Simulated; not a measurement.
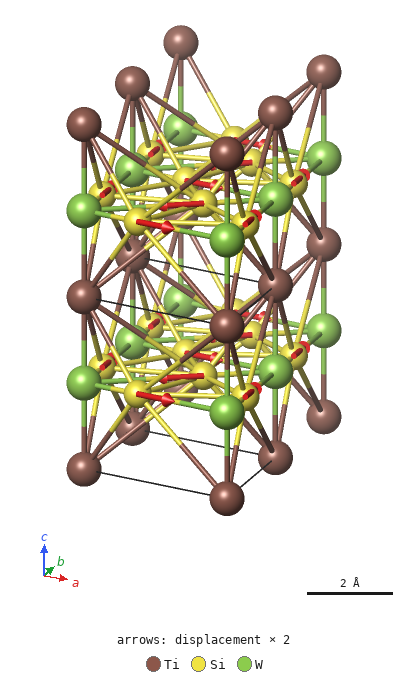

This is a relaxation of solid TiSi3W (a generated structure, set up in P-62m) (coarse preliminary run). The starting structure is drawn; red arrows show the displacements (the part carried along by the change of the cell is left out), magnified 2 times.

The picture is a ball-and-stick view of the cell of the calculation, repeated 1 × 2 × 2 with one cell outlined, seen slightly off an axis.

All numbers below come from an electronic-structure code, DFT PBE, scalar-relativistic, plane waves, PAW. (plane-wave cutoff 420 eV; k-point mesh 6 × 6 × 4; occupations gaussian; smearing width 0.1 eV; no spin polarisation; cell and atoms relaxed; force threshold 0.04 eV/Å; at most 70 steps)

> Atoms of which element are displaced furthest, and by how much?

Silicon: up to 0.62 Å, against 0.00 Å for titanium.

> What did the optimiser do to the structure, and how much energy did it gain?

Over 8 accepted moves (10 points after the start) the energy falls by 3863 meV per atom. The largest force component goes from 24 to 0.011 eV/Å. Pressure: 100.14 GPa at the start and 0.15 GPa at the end. At 2 points the geometry stayed and the basis and grid were re-selected for the new cell (energy shift of 8.9 meV per atom at most each time). The largest moves relative to the cell, 0.62 Å, are those of Si atoms. Ti and W stay in place. The volume changes by +31.7 %, with a = b 4.730 → 4.969 Å (+5.0 %), c 4.192 → 5.006 Å (+19.4 %). Among the contacts that change: Si–Si 3.082 → 4.304 Å, Si–Ti 2.750 → 3.527 Å, Si–W 1.779 → 2.485 Å, Si–W 2.951 → 2.484 Å. Among the angles between lasting bonds that change: Si–Si–Si 166.4° → 119.9°, Si–Si–Si 73.6° → 120.1°, Si–Si–Si 133.6° → 179.9°. The space group (tolerance 0.01 Å) goes from P-62m (No. 189) to P6/mmm (No. 191). Cost: 69 s on 1 thread of Arm Neoverse V1, on a shared host, peak memory 0.38 GiB.

Limits of the set-up: the k-point mesh may be coarse for a cell with partly filled bands.
